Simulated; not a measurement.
# CuRu: one candidate of a structure search, part 2 of 3

Where does this trial cell of CuRu go when cell and atoms are let free?

DFT PBE, scalar-relativistic, plane waves, PAW.

**5. Relaxation on the finer mesh**

The end of the coarse run is made exact in the group found at a tolerance of 0.06 Å and reduced to its primitive cell.

Contents of input.yaml:

```yaml
crystal:
  lattice:
    - [0.0, 2.6812229924, 2.6812229924]
    - [2.6812229924, 0.0, 2.6812229924]
    - [2.6812229924, 2.6812229924, 0.0]
  atoms:
    - { symbol: Cu, position: [0.25, 0.25, 0.25], spin: 0.36 }
    - { symbol: Ru, position: [0.0, 0.0, 0.0], spin: 1.44 }
basis:
  ecutwfc: 420
kpoints:
  mp_grid: { grid: [18, 18, 18] }
hamiltonian:
  xc: pbe
scf:
  occupations: { method: gaussian, width: 0.1 }
output:
  forces: true
  stress: true
  eigenvalues: true
  populations: true
  write_density: true
  write_potential: true
  elf: true
  volumetric_format: npy
magnetization:
  spin_polarized: true
relax:
  adjacent_minimum: "off"
  f_tol: 0.01
  max_steps: 80
  cell: { stress_tol: 0.05 }
```

Run with:

```sh
$ dft run input.yaml --threads 1 --pin off --max-ram 2560MiB --backend cpu --events-out ev --progress --plain --runs-dir out
```

The program printed:

```text
Warning: RAYON_NUM_THREADS=1 ignored (pool sized by the plan → 1); use --threads N
Engine: dft, x86_64-unknown-linux-gnu
Pseudopotentials: kind: paw
Pseudopotential: Cu, paw, valence charge 19, recommended cutoff 420 eV (normal), Cu.paw
Pseudopotential: Ru, paw, valence charge 16, recommended cutoff 420 eV (normal), Ru.paw
Functional definition: PBE
  parameter kappa = 0.804
  parameter beta = 0.06672455060314922
  exchange = pbe_x(kappa = kappa, mu = beta*pi^2/3)
  correlation = pbe_c(beta = beta)
Crystal: 2 atoms, lattice volume = 38.550 Å³
Basis set: ecut = 420 eV, 749 PW (Γ), exchange–correlation on 54×54×54 points (8 copies of the dense FFT grid, shifted against one another)
Bands: 23, of which v1, the nominal top of the filled ones, is band 18 counted from 1 (17 counted from 0)
Symmetry: 24 space group operations
Space group: F-43m (ITA 216), of the structure as read, at distance tolerance 3.4e-5 Å
Magnetic group: BNS 216.74 (UNI 1576), of the structure as read, at distance tolerance 3.4e-5 Å
k-points: 195 of 5832 (time reversal used)
Non-local potential: Cu, projectors of the file, l = 0: 3, l = 1: 2, l = 2: 3, l = 3: 1
Non-local potential: Ru, projectors of the file, l = 0: 3, l = 1: 2, l = 2: 2, l = 3: 1
PAW form: soft (Blöchl's): semilocal exchange-correlation on the pseudo side does not see the compensation charge
PAW one-centre angular grid: Cu, 590 points (default); XC on 64 Gauss nodes
PAW one-centre angular grid: Ru, 590 points (default); XC on 64 Gauss nodes
Initial density: superposition of atomic densities (chi_scale 0.1, normalization cell)
Starting moments: Σ|m| = 1.8 μB on 2 of 2 sites
Initial wavefunctions: pseudopotential atomic-orbital guess
Functional: x = pbe(κ = 0.804, μ = 0.2195149727645171), c = pbe(β = 0.06672455060314922)
SCF iter   1: F=—  HF=-12502.084243 eV  |F-HF|=—  |Δ(HF+E_count)|=         —  Δρ=1.53e-1 (↑9.97e-2 ↓1.53e-1)  dr2=1.64e1  dr2_m=2.79e-1  M=1.441 μB ∫|m|=1.442 μB  β_m=0.30  ethr=3.10e-3  ⟨swp⟩=5.5  Hψ=36265  notcnv=0
Mixer restart at iter 1: flushing history
preconditioner: auto → Kerker (q_TF=auto, 2.685 Å⁻¹)  [metal: Δε(μ)=0.001 eV  Ē_g=7.152 eV  σ=0.100 eV  W_gap=0.00  n_scr=14 (ndim 8)  ℏωp=26.1 eV  f_vac=0.018  D(μ)=4.04/eV (n_scr^D=58)]
spin=Collinear: Kerker preconditioning applied to the charge; magnetization (m = ρ↑ − ρ↓) channel mixes plain (no charge-response kernel on spin).
SCF iter   2: F=—  HF=-12500.825250 eV  |F-HF|=—  |Δ(HF+E_count)|=    1.26e0  Δρ=4.44e-2 (↑4.44e-2 ↓3.13e-2)  dr2=1.30e0  dr2_m=6.28e-2  M=1.576 μB ∫|m|=1.583 μB  β_m=0.27  ethr=3.10e-3  ⟨swp⟩=2.8  Hψ=21875  notcnv=0  defer=237
SCF iter   3: F=—  HF=-12500.297377 eV  |F-HF|=—  |Δ(HF+E_count)|=   5.28e-1  Δρ=3.60e-2 (↑1.19e-2 ↓3.60e-2)  dr2=5.41e-1  dr2_m=1.09e-1  M=1.593 μB ∫|m|=1.611 μB  β_m=0.45  ethr=3.10e-3  ⟨swp⟩=2.0  Hψ=17553  notcnv=0  defer=203
SCF iter   4: F=—  HF=-12500.145831 eV  |F-HF|=—  |Δ(HF+E_count)|=   1.52e-1  Δρ=1.51e-2 (↑5.34e-3 ↓1.51e-2)  dr2=9.56e-2  dr2_m=2.11e-2  M=1.657 μB ∫|m|=1.726 μB  β_m=0.57  ethr=1.55e-3  ⟨swp⟩=2.8  Hψ=16634  notcnv=0  defer=262
SCF iter   5: F=—  HF=-12500.160660 eV  |F-HF|=—  |Δ(HF+E_count)|=         —  Δρ=8.61e-3 (↑8.61e-3 ↓7.31e-3)  dr2=3.49e-3  dr2_m=2.00e-2  M=1.832 μB ∫|m|=1.947 μB  β_m=0.57  ethr=2.73e-4  ⟨swp⟩=2.3  Hψ=14108  notcnv=0  defer=262
Mixer restart at iter 5: flushing history
SCF iter   6: F=—  HF=-12500.163552 eV  |F-HF|=—  |Δ(HF+E_count)|=   2.89e-3  Δρ=4.86e-3 (↑4.86e-3 ↓4.30e-3)  dr2=1.41e-3  dr2_m=6.62e-3  M=1.852 μB ∫|m|=1.980 μB  β_m=0.78  ethr=9.98e-6  ⟨swp⟩=2.1  Hψ=15162  notcnv=0  defer=264
SCF iter   7: F=—  HF=-12500.166306 eV  |F-HF|=—  |Δ(HF+E_count)|=   2.75e-3  Δρ=3.08e-3 (↑2.29e-3 ↓3.08e-3)  dr2=6.65e-3  dr2_m=3.46e-4  M=1.883 μB ∫|m|=2.029 μB  β_m=0.65  ethr=4.03e-6  ⟨swp⟩=2.0  Hψ=15460  notcnv=0  defer=264
SCF iter   8: F=—  HF=-12500.164835 eV  |F-HF|=—  |Δ(HF+E_count)|=   1.47e-3  Δρ=3.90e-4 (↑3.18e-4 ↓3.90e-4)  dr2=1.41e-4  dr2_m=5.56e-6  M=1.882 μB ∫|m|=2.031 μB  β_m=0.72  ethr=4.03e-6  ⟨swp⟩=2.0  Hψ=16640  notcnv=0  defer=275
SCF iter   9: F=—  HF=-12500.164869 eV  |F-HF|=—  |Δ(HF+E_count)|=   3.33e-5  Δρ=4.03e-4 (↑1.70e-4 ↓4.03e-4)  dr2=5.34e-5  dr2_m=6.51e-6  M=1.881 μB ∫|m|=2.031 μB  β_m=0.86  ethr=4.02e-7  ⟨swp⟩=2.0  Hψ=15824  notcnv=0  defer=275
SCF iter  10: F=—  HF=-12500.164911 eV  |F-HF|=—  |Δ(HF+E_count)|=   4.22e-5  Δρ=1.67e-4 (↑6.87e-5 ↓1.67e-4)  dr2=1.03e-5  dr2_m=1.19e-6  M=1.881 μB ∫|m|=2.031 μB  β_m=0.93  ethr=1.52e-7  ⟨swp⟩=2.1  Hψ=12237  notcnv=0  defer=275
SCF iter  11: F=—  HF=-12500.164921 eV  |F-HF|=—  |Δ(HF+E_count)|=   9.89e-6  Δρ=4.39e-5 (↑2.64e-5 ↓4.39e-5)  dr2=1.55e-6  dr2_m=6.34e-8  M=1.881 μB ∫|m|=2.031 μB  β_m=0.96  ethr=2.94e-8  ⟨swp⟩=2.0  Hψ=12467  notcnv=0  defer=275
SCF iter  12: F=—  HF=-12500.164921 eV  |F-HF|=—  |Δ(HF+E_count)|=   5.09e-7  Δρ=9.88e-6 (↑9.88e-6 ↓7.00e-6)  dr2=1.47e-7  dr2_m=5.07e-9  M=1.881 μB ∫|m|=2.031 μB  β_m=0.98  ethr=4.42e-9  ⟨swp⟩=2.2  Hψ=13268  notcnv=0  defer=275
SCF iter  13: F=—  HF=-12500.164921 eV  |F-HF|=—  |Δ(HF+E_count)|=   5.28e-8  Δρ=1.32e-5 (↑4.67e-6 ↓1.32e-5)  dr2=1.18e-7  dr2_m=7.28e-9  M=1.881 μB ∫|m|=2.031 μB  β_m=0.99  ethr=4.20e-10  ⟨swp⟩=2.0  Hψ=12271  notcnv=0  defer=275
SCF iter  14: F=-12500.164921 eV  HF=-12500.164921 eV  |F-HF|=1.74e-9  |Δ(HF+E_count)|=   7.08e-9  Δρ=1.80e-6 (↑7.80e-7 ↓1.80e-6)  dr2=2.25e-9  dr2_m=1.04e-10  M=1.881 μB ∫|m|=2.031 μB  ethr=2.86e-10  ⟨swp⟩=10.1  Hψ=50415  notcnv=0
SCF 1 converged in 14 iterations: F = -12500.164921 eV  dr2 = 2.25e-9
relax step   1: F+E_penalty+E_count = -12500.16492144 eV  Δ(F+E_penalty+E_count) = +0.000e0 eV  max|allowed force component| = 1.388e-16 eV/Å  Δτ_max = 0.0000 Å  P = +2.808 GPa  Ω = 38.550 Å³  (14 SCF iters, dr2 threshold 1.00e-7 eV, accepted)
[... 16 lines left out ...]
relax step   2: F+E_penalty+E_count = -12500.17376921 eV  Δ(F+E_penalty+E_count) = -8.848e-3 eV  max|allowed force component| = 6.245e-17 eV/Å  Δτ_max = 0.0000 Å  P = +0.933 GPa  Ω = 39.341 Å³  energy of the carried Pulay correction = -2.898e-4 eV  (9 SCF iters, dr2 threshold 2.00e-7 eV, accepted)
[... 12 lines left out ...]
relax step   3: F+E_penalty+E_count = -12500.17485932 eV  Δ(F+E_penalty+E_count) = -1.090e-3 eV  max|allowed force component| = 7.170e-17 eV/Å  Δτ_max = 0.0000 Å  P = +0.053 GPa  Ω = 39.746 Å³  energy of the carried Pulay correction = -4.362e-4 eV  (8 SCF iters, dr2 threshold 2.00e-7 eV, accepted)
[... 12 lines left out ...]
relax step   4: F+E_penalty+E_count = -12500.17485464 eV  Δ(F+E_penalty+E_count) = +4.676e-6 eV  max|allowed force component| = 1.064e-16 eV/Å  Δτ_max = 0.0000 Å  P = +0.001 GPa  Ω = 39.771 Å³  energy of the carried Pulay correction = -4.451e-4 eV  (8 SCF iters, dr2 threshold 7.08e-9 eV, accepted)
[... 12 lines left out ...]
relax step   5: F+E_penalty+E_count = -12500.17526032 eV  Δ(F+E_penalty+E_count) = -4.057e-4 eV  max|allowed force component| = 1.133e-16 eV/Å  Δτ_max = 0.0000 Å  P = -0.007 GPa  Ω = 39.771 Å³  stress off target by 6.99e-3 GPa  SCF on the basis re-selected at this cell (its energy is not comparable with the rows above)  (9 SCF iters)
basis re-selected at this cell: Δ(F+E_penalty+E_count) = -4.057e-4 eV, ΔP = -0.008 GPa vs the last step (what re-selecting the basis moved, of the pressure what is left beyond the Pulay correction that the steps carried, after the strain that the cell walked since its last selection, with what the two solves' SCF thresholds leave and, on support functions, any second-order correction that the steps lacked; it is no measure of the basis error at this ecutwfc). This SCF's stress stands 6.99e-3 GPa from its target on what of the cell is left free (relax.cell.stress_tol is 5.00e-2 GPa) and its largest allowed force component is 1.13e-16 eV/Å (relax.f_tol is 1.00e-2 eV/Å): within both
SCF converged after 9 iterations
Magnetization: 1.9503 μB (18.4752 up, 16.5248 down)
Absolute magnetization: 2.1134 μB (∫|ρ↑−ρ↓|, with the PAW one-centre terms)
Spin contamination: 0.0270 ħ² per cell (⟨S²⟩ above its minimum at these occupations)
Per-site moments (μB) at R_I (Å): [(0.3292631126009902, 0.9678325839088591), (1.4098077519702028, 0.9678325839088591)]
Free energy (F): -12500.175260 eV
Harris-Foulkes:  -12500.175260 eV  (|F-HF|=0.00e0)
Internal energy: -12500.167050 eV  (E = F + TS)
E sigma→0 (E₀):  -12500.171155 eV
Entropy (-TS):   -0.008210 eV (-4.105 meV/atom)
Fermi energy:    11.052814 eV
--- Per-component energies (eV) ---
  E_band       = -705.970235
  E_kinetic    = 812.218718
  E_local      = -7246.672040  (includes V_loc(G=0)·N_el)
  E_nonlocal   = 730.957112
  E_hartree    = 3006.391183
  E_xc         = -276.861153
  E_vxc        = -350.229999  (∫ρ·V_xc dr)
  E_paw        = -5119.456161  (= ΣΔE_a)
  E_vpaw       = -665.026555  (= ΣTr[D̂ρ^β])
  E_aug_tail   = 0.000098  (compensation charges beyond the density's cutoff)
  E_ewald      = -4406.744808
  E_smearing   = -0.008210  (= −TS)
  E_closure    = -0.000000  (closes the sum)
  Σ components = -12500.175260   (vs F -12500.175260, Δ=0.00e0)
--- Forces (eV/Å), atoms counted from 1 ---
  atom   1  Cu     0.00000000     0.00000000     0.00000000
  atom   2  Ru    -0.00000000    -0.00000000    -0.00000000
  max |Σ_I F_I| component: 9.71e-17 eV/Å
--- Stress (GPa, compression-positive) ---
       -0.006986      -0.000000      -0.000000
       -0.000000      -0.006986       0.000000
       -0.000000       0.000000      -0.006986
  P = ⅓ Tr σ = -0.0070 GPa (-0.070 kbar)
--- Band table (eV; the first three rows and the last of 390) ---
  k-point 0 ↑: bands = ["-102.1745", "-61.4863", "-59.5226", "-59.5226", "-59.5226", "-31.5461", "-31.5461", "-31.5461", "5.2051", "7.2259", "7.2259", "7.3622", "7.3622", "7.3622", "9.3661", "9.3661", "9.3661", "10.6465", "10.6465", "22.0222", "22.7658", "22.7658", "22.7658"]
  k-point 1 ↑: bands = ["-102.1745", "-61.4864", "-59.5226", "-59.5226", "-59.5225", "-31.5467", "-31.5462", "-31.5462", "5.2564", "7.1959", "7.1959", "7.3625", "7.3997", "7.3997", "9.3458", "9.3721", "9.3721", "10.6433", "10.6433", "21.5789", "22.2116", "22.4869", "22.4869"]
  k-point 2 ↑: bands = ["-102.1745", "-61.4867", "-59.5226", "-59.5226", "-59.5221", "-31.5483", "-31.5464", "-31.5464", "5.4073", "7.1495", "7.1495", "7.3644", "7.4659", "7.4659", "9.2898", "9.3904", "9.3904", "10.6353", "10.6353", "20.2105", "22.0179", "22.0179", "22.2157"]
  k-point 194 ↓: bands = ["-101.7020", "-60.3297", "-59.0669", "-59.0668", "-59.0556", "-30.3268", "-30.3225", "-30.3176", "7.3267", "7.3374", "7.9308", "8.0619", "8.1820", "8.5924", "9.6787", "10.6813", "11.4032", "12.0504", "13.5040", "13.7186", "14.2444", "15.4785", "23.8450"]
--- Relaxed structure (4 steps of the walk, 4 accepted, 1 SCFs on fresh bases) ---
  F+E_penalty+E_count = -12500.17526032 eV   max|allowed force component| = 1.133e-16 eV/Å   (the final SCF, on the basis selected at the relaxed cell)
  cell:  # Å, volume = 39.7710 Å³
    - [1.6305190505265886e-33, 2.7092286198801014, 2.7092286198801014]
    - [2.7092286198801014, 3.7196215840137806e-33, 2.7092286198801014]
    - [2.7092286198801014, 2.7092286198801014, 3.1336538002307874e-33]
  atoms:
    - { symbol: Cu, position: [0.25, 0.25, 0.25] }
    - { symbol: Ru, position: [-2.154908356947188e-34, -1.1971713094151047e-34, 6.464725070841564e-34] }
--- Löwdin populations: 2 sites ---
  site symbol       q [e]    m [muB]
     0     Cu     18.5305     0.2488
     1     Ru     16.2638     1.7332
  spilling = 0.005876 (of n_electrons = 35.000000)
```

Run time: 3 min. Hardware: 1 thread of Intel Xeon 6975P-C (Granite Rapids), shared host; peak memory 0.67 GiB.

The steps of the relaxation:

| step | energy from step 1 (eV/cell) | largest force component (eV/Å) | pressure (GPa) | volume (Å³) |
| --- | --- | --- | --- | --- |
| 1 | 0.0000 | 0.0000 | 2.81 | 38.55 |
| 2 | -0.0088 | 0.0000 | 0.93 | 39.34 |
| 3 | -0.0099 | 0.0000 | 0.05 | 39.75 |
| 4 | -0.0099 | 0.0000 | 0.00 | 39.77 |
| 5 | -0.0103 | 0.0000 | -0.01 | 39.77 |

Step 1 is the start. Step 5 repeats the geometry before it on a plane-wave basis chosen anew for that cell, so its energy need not be comparable with the rows above.

Lengths and angles in the start's conventional setting:

|  | before | after | change |
| --- | --- | --- | --- |
| a (Å) | 5.362 | 5.418 | +1.0 % |
| b (Å) | 5.362 | 5.418 | +1.0 % |
| c (Å) | 5.362 | 5.418 | +1.0 % |
| volume (Å³/atom) | 19.28 | 19.89 | +3.2 % |
| shortest distance (Å) | 2.322 | 2.346 | +1.0 % |
| space group (0.01 Å) | F-43m | F-43m | same |

Forces and stress were held to the start's 24 operations: a distortion of lower symmetry was not tested.

Per atom:

| atom | moment in the atom's sphere (μB) | Löwdin electrons |
| --- | --- | --- |
| Cu1 | 0.33 | 18.53 |
| Ru2 | 1.41 | 16.26 |

The Löwdin counts miss 0.21 of the 35 electrons, which the atomic orbitals do not span, so they are no charges.

Axes a, b and c in the maps are those of this run's conventional cell (a, b, c = 5.418, 5.418, 5.418 Å).

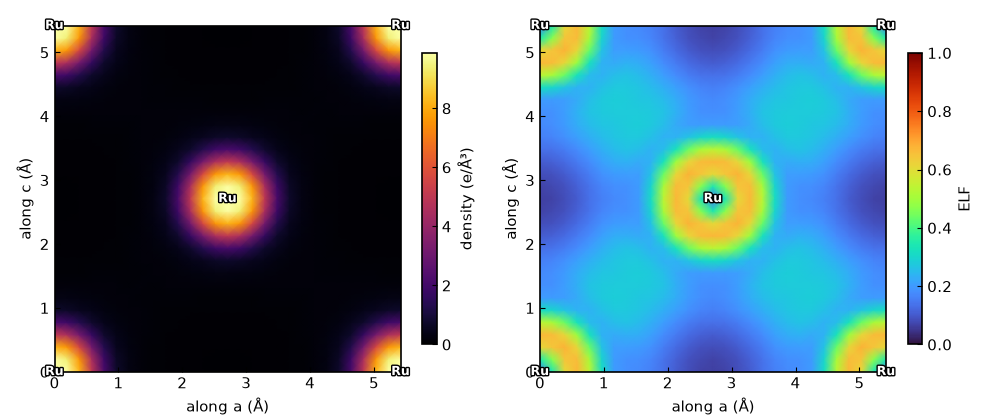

Density (left) and ELF (right) in a lattice plane of the grid's cell (edges 5.42 and 5.42 Å, at 0.000 of the third edge), which holds Ru. Only atoms in the plane are labelled. Both are smooth fields of the valence electrons: close to the nuclei they are not physical.

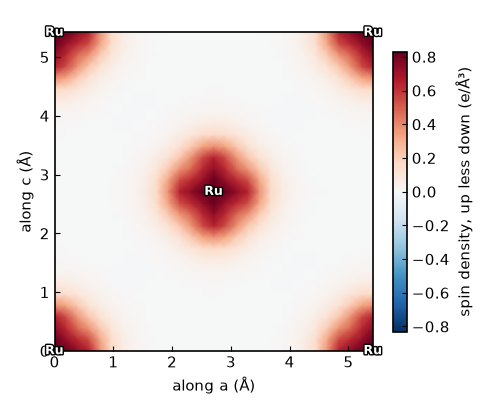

Spin density in a lattice plane of the grid's cell (edges 5.42 and 5.42 Å, at 0.000 of the third edge), which holds Ru.

[end of part 2 of 3]
